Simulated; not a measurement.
# Amorphous Si₇Ge₃: distribution of bond angles

Amorphous Si₇Ge₃ at 3.19 g/cm³. The cell comes from a melt at 3500 K, run with Tersoff's potential (1989) and cooled to 700 K at 10 K/ps. After that cell and atoms were relaxed with PBE.

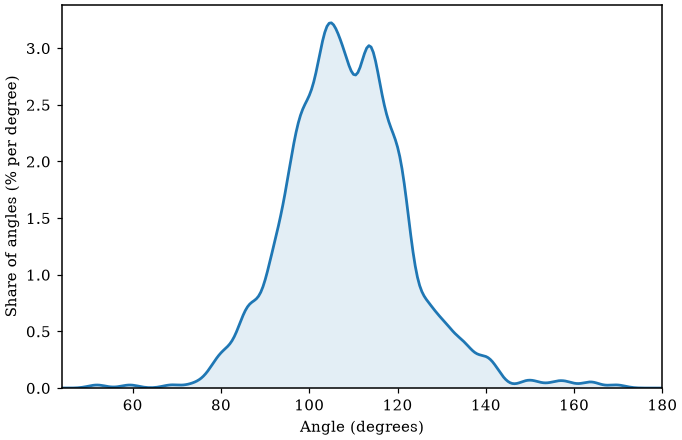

The bond angles average 108.6° with a standard deviation of 13.9°; 93 % of the atoms have four neighbours, 6 % five and 1 % three. The curve is smoothed by 2°.

Values given without a source come from calculations.

Cost of the run (cell relaxation, PBE, Si7Ge3, 120 atoms, k-mesh 1×1×1, cutoff 420 eV): 3.8 min of wall time on 4 threads of Intel Xeon Platinum 8488C (Sapphire Rapids), shared host.
